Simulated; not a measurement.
## TlCl (model cell, started as NiAs type): phonons and vibrational spectra

Aim: the phonons of TlCl (model cell, started as NiAs type) at a cell relaxed beforehand at this level. After the zone centre comes a 3×3×2 q mesh on a 9×9×6 k mesh.

Calculated with an electronic-structure code; DFT PBEsol, scalar-relativistic, plane waves, PAW; PAW set soft_1.

The structure was built from a prototype and need not be the compound's stable phase.

## (1) Starting point

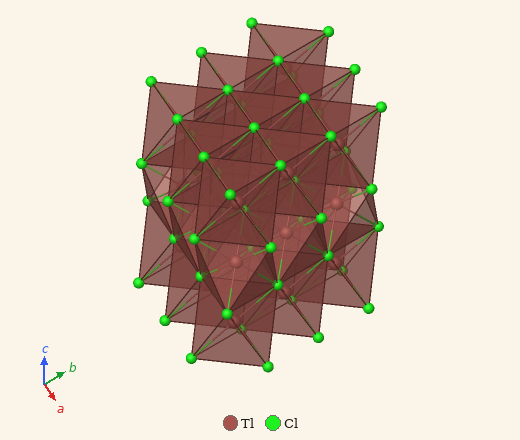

The cell as given, slightly off an axis (thallium brown, chlorine green). 2×2×1 cells are drawn. Some periodic images of atoms are drawn too.

## (2) Linear response at the zone centre

The cell comes from relaxations at this level that are not shown. The zone centre comes first: it holds the modes that light can see, as far as symmetry allows. The response to a homogeneous field gives the Born charges and the dielectric tensor, and its change with displacement the Raman tensors.

File input.yaml:

```yaml
crystal:
  lattice:
    - [4.3475330596, 0.0, 0.0]
    - [-2.1737665298, 3.7650740734, 0.0]
    - [0.0, 0.0, 7.7244658152]
  atoms:
    - { symbol: Tl, position: [0.0, 0.0, 0.0] }
    - { symbol: Tl, position: [0.0, 0.0, 0.5] }
    - { symbol: Cl, position: [0.3333333333, 0.6666666667, 0.25] }
    - { symbol: Cl, position: [0.6666666667, 0.3333333333, 0.75] }
kpoints:
  mp_grid: { grid: [9, 9, 6] }
hamiltonian:
  xc: pbesol
  pseudopotentials: { kind: paw, paw: { folder: soft_1 }, xc_functional: pbe }
scf:
  occupations: { method: fixed }
output:
  eigenvalues: true
phonons:
  method: dfpt
  dielectric: true
  rigid_motions: translations
  raman: true
```

Command:

```sh
> dft run input.yaml --threads 4 --pin off --max-ram 10240MiB --backend cpu --events-out ev --progress --plain --runs-dir out
```

Numbers of over 12 decimals in the logs are rounded to 6 here.

Output:

```text
Engine: dft, x86_64-unknown-linux-gnu
Pseudopotentials: kind: paw
Pseudopotential: Tl, paw, valence charge 13, recommended cutoff 420 eV (normal), soft_1/Tl.paw
Pseudopotential: Cl, paw, valence charge 7, recommended cutoff 420 eV (normal), soft_1/Cl.paw
Functional definition: PBEsol
  exchange = pbesol_x
  correlation = pbesol_c
Crystal: 4 atoms, lattice volume = 126.440 Å³
Basis set: ecut = 420 eV, 2467 PW (Γ), exchange–correlation on 60×60×108 points (8 copies of the dense FFT grid, shifted against one another)
Bands: 24, of which v1, the nominal top of the filled ones, is band 20 counted from 1 (19 counted from 0)
Symmetry: 24 space group operations
k-points: 140 of 486 (irreducible under 2 space group operations, time reversal used)
Non-local potential: Tl, projectors of the file, l = 0: 2, l = 1: 2, l = 2: 2, l = 3: 1
Non-local potential: Cl, projectors of the file, l = 0: 2, l = 1: 2, l = 2: 1
PAW form: soft (Blöchl's): semilocal exchange-correlation on the pseudo side does not see the compensation charge
PAW frozen core: Tl, regenerated for the run's functional, and the local potential with it (the file was generated under x = pbe(κ = 0.804, μ = 0.219515), c = pbe(β = 0.066725))
PAW frozen core: Cl, regenerated for the run's functional, and the local potential with it (the file was generated under x = pbe(κ = 0.804, μ = 0.219515), c = pbe(β = 0.066725))
PAW one-centre angular grid: Tl, 590 points (default); XC on 64 Gauss nodes
PAW one-centre angular grid: Cl, 110 points (default); XC on 64 Gauss nodes
Initial density: superposition of atomic densities (chi_scale 0.1, normalization cell, long waves kept (reshape's long-wave potential 0.00 eV rms))
Initial wavefunctions: pseudopotential atomic-orbital guess
Functional: x = pbesol(κ = 0.804, μ = 0.123457), c = pbesol(β = 0.046)
SCF iter   1: F=—  HF=-24721.966048 eV  |F-HF|=—  |Δ(HF+E_count)|=         —  Δρ=4.12e-2  dr2=4.00e0  ethr=3.10e-3  ⟨swp⟩=5.0  Hψ=13463  notcnv=0  defer=212
preconditioner: auto → Resta (q_TF=auto, 2.252 Å⁻¹)  ε∞=4.0  [insulator: Δε(μ)=1.031 eV  Ē_g=12.105 eV  n_scr=22 (ndim 8)  ℏωp=20.9 eV  f_vac=0.023  ε∞_Penn≈4.0]
SCF iter   2: F=—  HF=-24720.710897 eV  |F-HF|=—  |Δ(HF+E_count)|=    1.26e0  Δρ=1.05e-2  dr2=2.92e-1  ethr=3.10e-3  ⟨swp⟩=3.0  Hψ=8005  notcnv=0  defer=221
SCF iter   3: F=—  HF=-24720.612889 eV  |F-HF|=—  |Δ(HF+E_count)|=   9.80e-2  Δρ=4.64e-3  dr2=4.51e-2  ethr=7.31e-4  ⟨swp⟩=3.8  Hψ=7441  notcnv=0  defer=275
SCF iter   4: F=—  HF=-24720.602054 eV  |F-HF|=—  |Δ(HF+E_count)|=   1.08e-2  Δρ=9.22e-4  dr2=2.22e-3  ethr=1.13e-4  ⟨swp⟩=3.1  Hψ=6180  notcnv=0  defer=278
SCF iter   5: F=—  HF=-24720.603156 eV  |F-HF|=—  |Δ(HF+E_count)|=   1.10e-3  Δρ=3.70e-4  dr2=2.81e-4  ethr=5.55e-6  ⟨swp⟩=2.0  Hψ=4822  notcnv=0  defer=278
SCF iter   6: F=—  HF=-24720.603686 eV  |F-HF|=—  |Δ(HF+E_count)|=   5.30e-4  Δρ=7.41e-5  dr2=9.92e-6  ethr=7.02e-7  ⟨swp⟩=2.0  Hψ=4870  notcnv=0  defer=278
SCF iter   7: F=—  HF=-24720.603720 eV  |F-HF|=—  |Δ(HF+E_count)|=   3.42e-5  Δρ=1.84e-5  dr2=4.42e-7  ethr=2.48e-8  ⟨swp⟩=2.0  Hψ=5883  notcnv=0  defer=98
SCF iter   8: F=—  HF=-24720.603719 eV  |F-HF|=—  |Δ(HF+E_count)|=   8.50e-7  Δρ=3.95e-6  dr2=1.87e-8  ethr=1.10e-9  ⟨swp⟩=2.1  Hψ=6098  notcnv=0  defer=5
SCF iter   9: F=—  HF=-24720.603719 eV  |F-HF|=—  |Δ(HF+E_count)|=   2.15e-8  Δρ=5.57e-7  dr2=5.92e-10  ethr=4.67e-11  ⟨swp⟩=2.0  Hψ=5884  notcnv=0  defer=5
SCF iter  10: F=-24720.603719 eV  HF=-24720.603719 eV  |F-HF|=1.82e-11  |Δ(HF+E_count)|=   1.01e-9  Δρ=1.43e-7  dr2=3.75e-11  ethr=1.00e-12  ⟨swp⟩=9.5  Hψ=22699  notcnv=0
SCF 1 converged in 10 iterations: F = -24720.603719 eV  dr2 = 3.75e-11
  greatest PAW one-centre occupation: 0.967 electrons in one spin orbital (limit 2), on the Tl atom at site 0 (counted from 0), in its partial waves of l = 2
NSCF: frozen V_eff on 4 k-points
DFPT response loops at Γ: preconditioner auto → Resta (q_TF=auto, 2.252 Å⁻¹)  ε∞=5.8 (no band partly filled); β = 1.00, the filter's whole step (`scf.mixing.beta` (0.50) is not read by the response loops at its default; to damp them type it under 1.00, their step now; it binds the ground state too); Broyden in place of MSR1
── the response to a field inside a basis, on 10×10×6 k-points: an SCF that follows is theirs, and a resumed run solves both again ──
Bands: 21, of which v1, the nominal top of the filled ones, is band 20 counted from 1 (19 counted from 0)
k-points: 90
Initial density: handed on by an earlier stage of this run
Initial wavefunctions: pseudopotential atomic-orbital guess (no wavefunctions were taken with the density)
Eigensolver: Dense (90 Hₖ)
SCF iter   1: F=—  HF=-24720.594980 eV  |F-HF|=—  |Δ(HF+E_count)|=         —  Δρ=9.87e-5  dr2=2.26e-6  ethr=1.00e-1
preconditioner: auto → Resta (q_TF=auto, 2.252 Å⁻¹)  ε∞=5.0  [insulator: Δε(μ)=1.881 eV  Ē_g=10.509 eV  n_scr=22 (ndim 8)  ℏωp=20.9 eV  f_vac=0.070  ε∞_Penn≈5.0]
SCF iter   2: F=—  HF=-24720.594982 eV  |F-HF|=—  |Δ(HF+E_count)|=   2.04e-6  Δρ=5.08e-5  dr2=5.73e-7  ethr=5.65e-9
SCF iter   3: F=—  HF=-24720.594983 eV  |F-HF|=—  |Δ(HF+E_count)|=   9.09e-7  Δρ=5.33e-6  dr2=1.16e-8  ethr=1.43e-9
SCF iter   4: F=—  HF=-24720.594983 eV  |F-HF|=—  |Δ(HF+E_count)|=   1.01e-8  Δρ=8.12e-7  dr2=7.93e-10  ethr=2.91e-11
SCF iter   5: F=-24720.594983 eV  HF=-24720.594983 eV  |F-HF|=5.82e-11  |Δ(HF+E_count)|=  6.37e-10  Δρ=1.41e-7  dr2=3.57e-11  ethr=1.98e-12
SCF 1 converged in 5 iterations: F = -24720.594983 eV  dr2 = 3.57e-11
  greatest PAW one-centre occupation: 0.967 electrons in one spin orbital (limit 2), on the Tl atom at site 1 (counted from 0), in its partial waves of l = 2
DFPT response loops at Γ: preconditioner auto → Resta (q_TF=auto, 2.252 Å⁻¹)  ε∞=5.6 (no band partly filled); β = 1.00, the filter's whole step (`scf.mixing.beta` (0.50) is not read by the response loops at its default; to damp them type it under 1.00, their step now; it binds the ground state too); Broyden in place of MSR1
DFPT response loops at Γ: mixed as the last ones told, above
SCF converged after 10 iterations
Free energy (F): -24720.603719 eV
Harris-Foulkes:  -24720.603719 eV  (|F-HF|=1.82e-11)
Internal energy: -24720.603719 eV  (E = F + TS)
E sigma→0 (E₀):  -24720.603719 eV
Fermi energy:    4.544130 eV
--- Per-component energies (eV) ---
  E_band       = -122.565254
  E_kinetic    = 834.362276
  E_local      = -2512.751987  (includes V_loc(G=0)·N_el)
  E_nonlocal   = 699.488129
  E_hartree    = 909.370572
  E_xc         = -582.959028
  E_vxc        = -479.619916  (∫ρ·V_xc dr)
  E_paw        = -21355.259902  (= ΣΔE_a)
  E_vpaw       = -482.785140  (= ΣTr[D̂ρ^β])
  E_aug_tail   = 0.000133  (compensation charges beyond the density's cutoff)
  E_ewald      = -2713.087442
  E_core_change = 0.233530  (= ΣΔE_core)
  E_smearing   = -0.000000  (= −TS)
  E_closure    = -0.000000  (closes the sum)
  Σ components = -24720.603719   (vs F -24720.603719, Δ=0.00e0)
--- Band table (eV; the first three rows and the last of 140) ---
  k-point 0: bands = [... 16 lower, 2.3413, 2.5480, 2.5480, 4.5441, 6.3251, 9.8000, 9.8000, 10.6218]
  k-point 1: bands = [... 16 lower, 2.3556, 2.5346, 2.5346, 4.2663, 6.6905, 9.8304, 9.8304, 10.5232]
  k-point 2: bands = [... 16 lower, 2.4976, 2.4976, 2.6341, 3.7272, 7.4892, 9.6031, 9.9250, 9.9250]
  k-point 139: bands = [... 16 lower, 2.1192, 2.1192, 3.3763, 3.3763, 7.7867, 7.7867, 9.1865, 9.1865]
--- Phonons (Γ-DFPT): 4 representative perturbations + reference, on 140 of 486 k-points (Σ response iterations 12) ---
  k mesh reduced under 2 symmetry operations, with k and −k counted as one. Each operation leaves every solved perturbation unchanged. A smaller set is not considered because the run solves the response to a homogeneous field
  ASR residual: 9.434e-5 → 0.000e0 eV/Å²; symmetrization residual: 2.381e-5 eV/Å²
  ASR residual per site (eV/Å²): 9.43e-5 9.43e-5 5.75e-5 5.75e-5
  Γ frequencies (cm⁻¹): 0.00 0.00 0.00 26.53 26.53 70.43 73.12 79.75 79.75 108.62 108.62 160.64
  ε∞ (high-frequency dielectric tensor):
        4.370506     0.000000     0.000000
        0.000000     4.370506     0.000000
        0.000000     0.000000     5.064358
  ε⁰ (static dielectric tensor: ions relaxed, cell fixed):
       16.906345     0.000000    -0.000000
        0.000000    16.906345    -0.000000
       -0.000000    -0.000000    28.266619
  ε⁰ − ε∞ (ionic part):
       12.535839     0.000000    -0.000000
        0.000000    12.535839    -0.000000
       -0.000000    -0.000000    23.202261
  softest optical mode at Γ: 26.53 cm⁻¹; the repairs (sum rule, projections) moved no ω² at Γ by more than (1.62 cm⁻¹)²
  Born effective charges Z* (e; rows j = field, columns β = displacement):
    site 0:
         1.75905    0.00000   -0.00000
         0.00000    1.75905   -0.00000
         0.00000   -0.00000    2.11365
    site 1:
         1.75905    0.00000    0.00000
         0.00000    1.75905    0.00000
        -0.00000    0.00000    2.11365
    site 2:
        -1.75905   -0.00000   -0.00000
        -0.00000   -1.75905    0.00000
         0.00000    0.00000   -2.11365
    site 3:
        -1.75905    0.00000   -0.00000
         0.00000   -1.75905    0.00000
         0.00000    0.00000   -2.11365
  Z* charge neutrality: 3.141e-3 e pre-enforcement
  solved inside a basis spanned on kpoints, on 10×10×6 k-points transformed towards the longest dipole: ε∞ is read to err by 1.8e-2, Z* by 1.7e-2 e (field_mesh: kpoints solves on kpoints); Z* is corrected for what the basis lacks
  Raman tensors (in the event stream and the table raman_tensors.tsv): an entry may err by 3.8e-3 Å², one of the second-order susceptibility by 4.4e-20 pm/V (basis, points and sum rule); their sum over the sites missed zero by 8.882e-16 Å² ahead of its enforcement
  optical modes at Γ without the LO–TO term, one row a degenerate level:
      ω (cm⁻¹)  modes    IR ((D/Å)²/amu)  static Raman (Å⁴/amu)  depolarisation
         26.53      2             0.0000                 0.0000               —
         70.43      1             6.8235                 0.0000               —
         73.12      1             0.0000                 0.0000               —
         79.75      2             9.4521                 0.0000               —
        108.62      2             0.0000               149.0685           0.750
        160.64      1             0.0000                 0.0000               —
  optical modes at Γ + LO–TO along q̂ = [1.0000, 0.0000, 0.0000]:
      ω (cm⁻¹)  modes    IR ((D/Å)²/amu)  static Raman (Å⁴/amu)  depolarisation
         26.53      2             0.0000                 0.0000               —
         70.43      1             6.8235                 0.0000               —
         73.12      1             0.0000                 0.0000               —
         79.75      1             4.7261                 0.0000               —
        108.62      2             0.0000               149.0685           0.750
        156.84      1             4.7261                 0.0000               —
        160.64      1             0.0000                 0.0000               —
  optical modes at Γ + LO–TO along q̂ = [0.0000, 1.0000, 0.0000]:
      ω (cm⁻¹)  modes    IR ((D/Å)²/amu)  static Raman (Å⁴/amu)  depolarisation
         26.53      2             0.0000                 0.0000               —
         70.43      1             6.8235                 0.0000               —
         73.12      1             0.0000                 0.0000               —
         79.75      1             4.7261                 0.0000               —
        108.62      2             0.0000               149.0685           0.750
        156.84      1             4.7261                 0.0000               —
        160.64      1             0.0000                 0.0000               —
  optical modes at Γ + LO–TO along q̂ = [0.0000, 0.0000, 1.0000]:
      ω (cm⁻¹)  modes    IR ((D/Å)²/amu)  static Raman (Å⁴/amu)  depolarisation
         26.53      2             0.0000                 0.0000               —
         73.12      1             0.0000                 0.0000               —
         79.75      2             9.4521                 0.0000               —
        108.62      2             0.0000               149.0685           0.750
        160.64      1             0.0000                 0.0000               —
        166.40      1             6.8235                 0.0000               —
```

Wall time 3.9 min (4 threads of Intel Xeon Platinum 8488C (Sapphire Rapids), shared host); peak memory 2.3 GiB; 15 min of CPU time.

Numbers from this step:

* gap on the k-mesh: 1.781 eV
* volume per atom: 31.61 Å³
* sum-rule residual before enforcement: 9.43e-5 eV/Å²
* miss of the charge sum rule: 0.003141 e
* estimated error of the dielectric tensor: 0.01760
* estimated error of the Born charges: 0.01733 e
* point group: 6/mmm
* highest optical mode at the zone centre (no LO-TO term): 160.6 cm⁻¹
* lowest optical zone-centre mode: 26.53 cm⁻¹
* mean high-frequency dielectric constant: 4.602
* largest Born charge (third of the trace): 1.877 e
* mean static dielectric constant: 20.69
* top of the zone-centre spectrum with the field: 166.4 cm⁻¹

Without the LO-TO term. Patterns of degenerate modes are one choice out of their space. The modes at Γ (shares of kinetic energy by element, %):

```
mode  frequency (cm⁻¹)  symmetry  Tl %  Cl %
   1               0.0  acoustic    85    15
   2               0.0  acoustic    85    15
   3               0.0  acoustic    85    15
   4              26.5       E2u   100     0
   5              26.5       E2u   100     0
   6              70.4       A2u    15    85
   7              73.1       B2u   100     0
   8              79.8       E1u    15    85
   9              79.8       E1u    15    85
  10             108.6       E2g     0   100
  11             108.6       E2g     0   100
  12             160.6       B1g     0   100
```

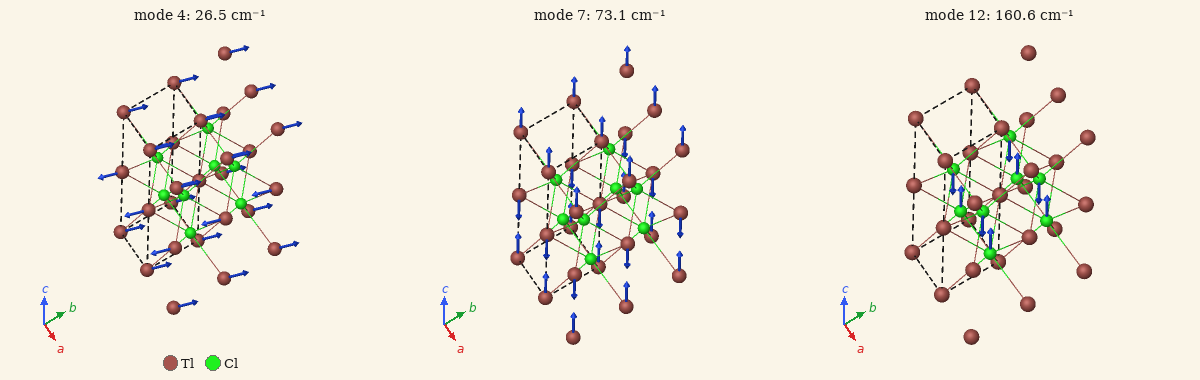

Displacement patterns of modes 4, 7 and 12 at Γ; arrows are exaggerated. Bonds to atoms that aren't drawn are left out. 2×2×1 cells are drawn. Some periodic images of atoms are drawn too.

Optical modes at the zone centre, without and with the macroscopic field of the longitudinal modes; each column is sorted by frequency, so a row need not hold one and the same mode. Modes with and without the field, by row:

```
rank among optical modes  no field (cm⁻¹)  q along (1, 0, 0) (cm⁻¹)  q along (0, 0, 1) (cm⁻¹)
                       1             26.5                      26.5                      26.5
                       2             26.5                      26.5                      26.5
                       3             70.4                      70.4                      73.1
                       4             73.1                      73.1                      79.8
                       5             79.8                      79.8                      79.8
                       6             79.8                     108.6                     108.6
                       7            108.6                     108.6                     108.6
                       8            108.6                     156.8                     160.6
                       9            160.6                     160.6                     166.4
```

Born charge (rows field, columns displacement) (e), principal values of the symmetric part by kind of site:

```
atom  atoms with these values    low  middle   high   mean
 Tl1                        2   1.76    1.76   2.11   1.88
 Cl3                        2  -2.11   -1.76  -1.76  -1.88
```

In full for Cl3:

```
-1.76  0.00  0.00
 0.00 -1.76  0.00
 0.00  0.00 -2.11
```

High-frequency dielectric tensor:

```
4.37 0.00 0.00
0.00 4.37 0.00
0.00 0.00 5.06
```

Static dielectric tensor (ions relaxed, fixed cell):

```
16.91  0.00  0.00
 0.00 16.91  0.00
 0.00  0.00 28.27
```

Transverse modes. Infrared lines, with heights relative to the strongest:

```
position (cm⁻¹)  label  relative intensity
             26    E2u                 0.0
             70    A2u                  72
             73    B2u                 0.0
             80    E1u                 100
            109    E2g                 0.0
            161    B1g                 0.0
```

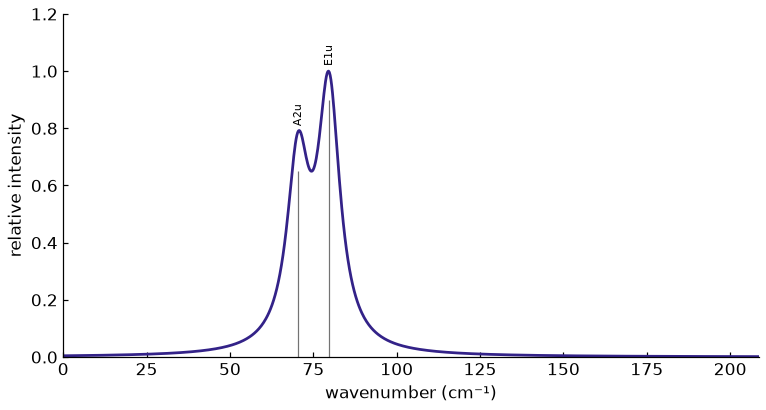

The infrared spectrum, broadened with Lorentzians of width 8 cm⁻¹; bars mark the lines.

Activity x (w_L - w)^4 (n + 1)/w, 532 nm, 300 K; the tensors are static ones, while 532 nm light lies above the computed direct gap, where resonance would change the heights; modes without the macroscopic field alone. Lines of the Raman spectrum (strongest = 100):

```
position (cm⁻¹)  label  relative intensity
             26    E2u                 0.0
             70    A2u                 0.0
             73    B2u                 0.0
             80    E1u                 0.0
            109    E2g                 100
            161    B1g                 0.0
```

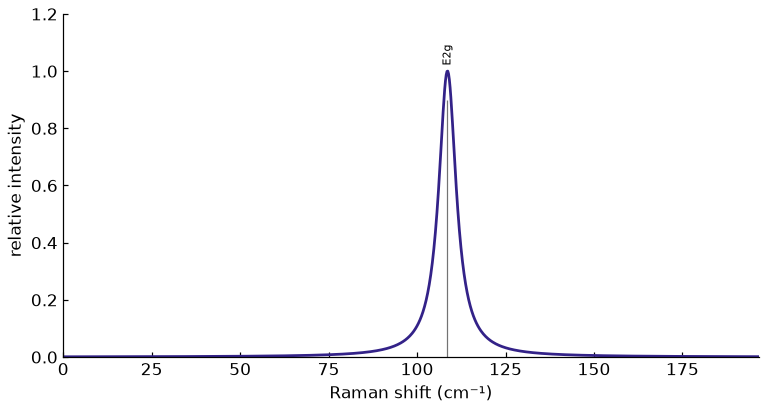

The Raman spectrum, broadened with Lorentzians of width 6 cm⁻¹; bars mark the lines.

Before it was imposed, the acoustic sum rule was missed by 9.4e-5 eV/Å² and the charge sum rule by 0.0031 e. Small misses are needed for a sound result but don't prove that mesh and cutoff are converged. The lowest optical mode is real, 26.5 cm⁻¹.

[end of part 1 of 2]

[Logs are printed without paths, hosts, clocks, repeated set-up lines and the standing remarks that a program may print on its own settings, such as how far it seeks lower states.]

[Hosts, paths, dates, database ids (printed as entryN), source tags and the programs' standing remarks are cut or masked in the printed files.]
